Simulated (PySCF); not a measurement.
C4H5N2 (doublet)

The calculation's input:

```
{"job": {"kind": "epr", "basis": "pcH-1"}, "charge": 0, "multiplicity": 2}
C      2.180235    -0.380698    -0.483358
C      1.143862     0.356979    -0.209062
N      0.313731     1.212894     0.037989
C     -1.015735     1.328153     0.102537
N     -1.878830     0.333478     0.194944
C     -1.590749    -0.899747     0.407935
H      2.791415    -0.187150    -1.347194
H      2.448231    -1.223546     0.128447
H     -1.401727     2.334506     0.109647
H     -0.600309    -1.250398     0.701126
H     -2.384701    -1.621802     0.331024
```

Launched as:

```sh
OMP_NUM_THREADS=1 python probes_run.py task.json out
```

Geometry: GFN2-xTB.

Theory: UKS B3LYP, pcH-1 on C H N, non-relativistic, mean-field spin-orbit, GIAO (PySCF).

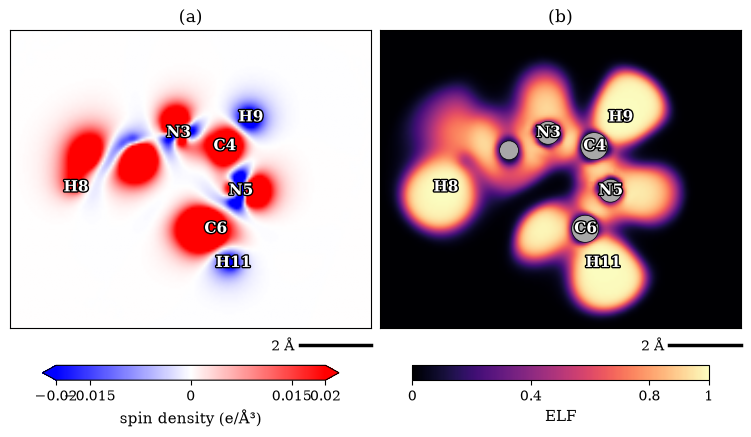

Figure 1. (a) spin density; (b) ELF on the plane of atoms N3, C4 and N5. Grey discs cover the atomic cores in the ELF map.

Q: Describe what can be read from this map.

A: Atoms in the plane: N, C and H.
C–H (1.08 Å): the ELF climbs to about 1 towards the hydrogen, as it does in any bond to H; a covalent bond by its length.
C–N (1.28 Å): the ELF peaks at about 0.90 between the atoms; a covalent bond.
C–N (1.34 Å): the ELF peaks at about 0.90 between the atoms, as expected for localised, covalent bonding.
The ELF also peaks beside N5 and N3, away from the bonds: non-bonding electrons, paired or unpaired.
The unpaired spin (1 electron) lies mostly on C6 (about 0.3), C4 (about 0.3), C2 (about 0.1) and C1 (about 0.1), in electrons by Hirshfeld's partition.

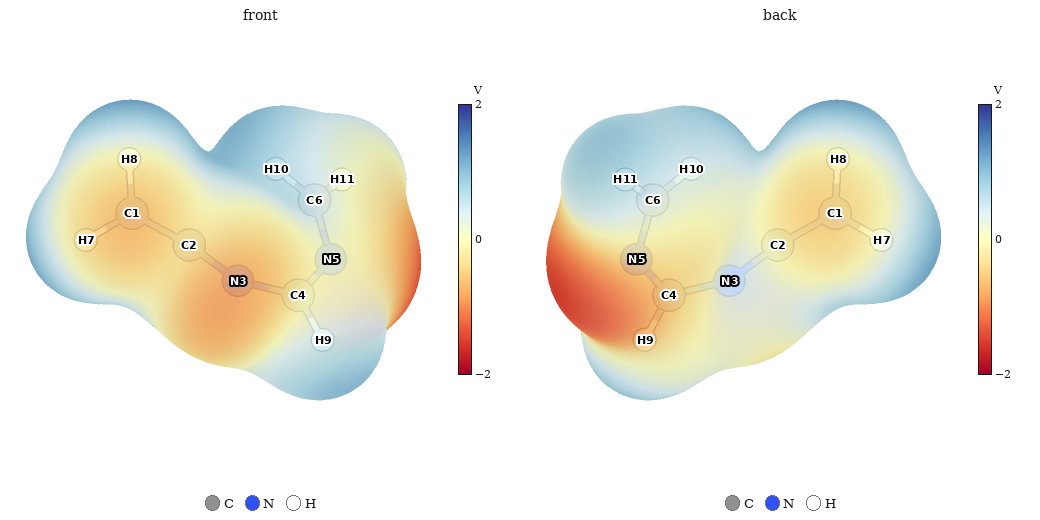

Figure 2. The electrostatic potential painted on the density surface at 0.002 e/bohr³, seen from the front and from behind; the colour scale runs from red (negative) to blue (positive).

Q: Where is the surface potential most negative and most positive?

A: The most negative region (about −1.5 V, or −35 kcal/mol for a unit charge) lies over N5, the most positive (about +1.2 V, or +28 kcal/mol for a unit charge) over H7 and H8. N5 is a likely acceptor of a hydrogen bond.

Time and hardware: the PySCF run behind this (11 atoms in its input) took 42 s of wall time on one thread of Arm Neoverse N1, with a peak memory of 0.69 GiB. The host was shared, so the time is rough.
